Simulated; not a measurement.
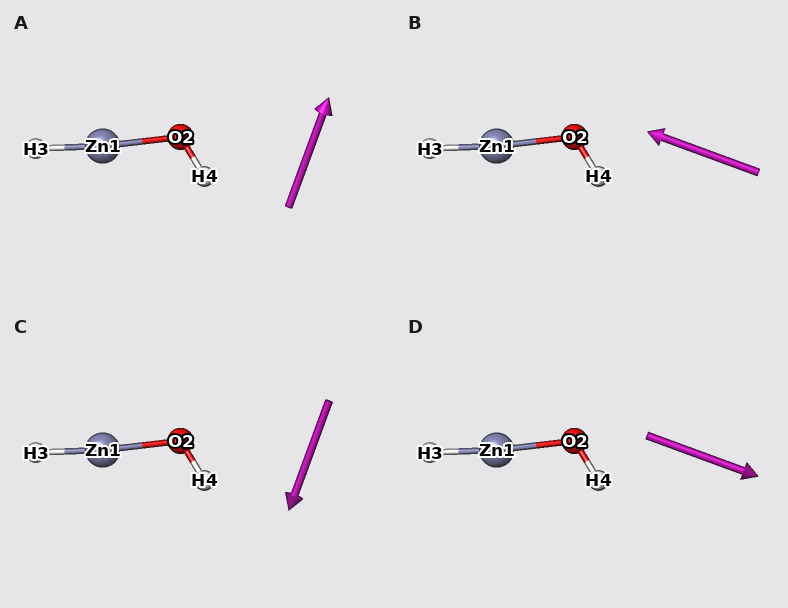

The same molecule four times, each with an arrow. Computed geometry: PBE0-D4/def2-TZVP optimisation. Method: RKS PBE0-D4/def2-TZVP.

Question: Which arrow points along the dipole moment, from the negative to the positive end?

Answer: C. The dipole moment is 1.52 D; it points from the side of O2 to the side of H3 (the outermost atoms at the two ends).

Time and hardware: the PBE0-D4/def2-TZVP relaxation behind this (4 atoms in its input) needed 4.2 s (wall time) on 4 threads of Arm Neoverse V1. The host was shared, so the time is rough. The program was a development build.
